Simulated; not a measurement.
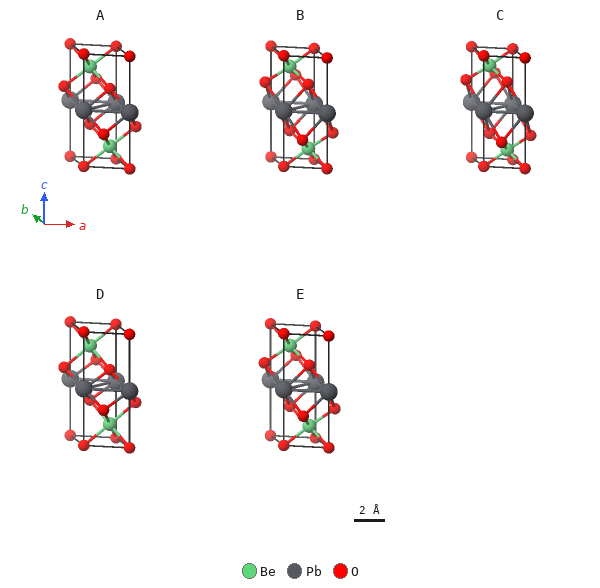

5 geometries from one relaxation of solid Be$_{2}$PbO$_{3}$ (built on the Sn2GeTe3-164 type type), in shuffled order. A ball-and-stick model of the cell of the calculation, seen slightly off an axis.

Computed with DFT, PBEsol, plane waves, PAW. (plane-wave cutoff 420 eV; k-point mesh 9 × 9 × 4; occupations fermi dirac; smearing width 0.03 eV; no spin polarisation; cell and atoms relaxed; force threshold 0.01 eV/Å; at most 120 steps)

> Put them in the order of the run, from the start to the converged end.

D, A, E, B, C. They are steps 0, 1, 2, 3, 12, at +1038 meV per atom, +638 meV per atom, +335 meV per atom, +90.2 meV per atom relative to the last. The largest moves relative to the cell, 0.75 Å, are those of O atoms. By element the largest moves are O 0.75 Å, Be 0.28 Å. Pb stays in place. Cell: a = b 3.193 → 2.882 Å (−9.7 %), c 7.923 → 7.726 Å (−2.5 %). Volume −20.6 %. Among the contacts that change: Be–O 2.308 → 1.887 Å, O–Pb 2.202 → 2.541 Å, Be–O 2.297 → 1.969 Å, Pb–Pb 3.193 → 2.882 Å. Among the angles between lasting bonds that change: Pb–O–Pb 93.0° → 69.1°. The space group stays P-3m1 (No. 164). After 9 accepted moves (12 points after the start) the energy has fallen by 1038 meV per atom. Largest force component: 6.5 eV/Å at the start, 0.0009 eV/Å at the end. The pressure goes from 7.40 to 0.00 GPa. The SCF was repeated 3 times at an unchanged geometry on a basis and grid sized afresh for the cell, which shifted the energy by 2.9 meV per atom at most.

The PBEsol relaxation behind this (6 atoms in its input) needed 18 s (wall time) on 2 threads of AMD EPYC 7R13 (Zen 3), with a peak memory of 0.54 GiB. Command: `dft run input.yaml --threads 2 --pin off --max-ram 29491MiB --backend cpu --events-out ev --progress --plain --runs-dir out`. The host was shared, and the program was a development build.
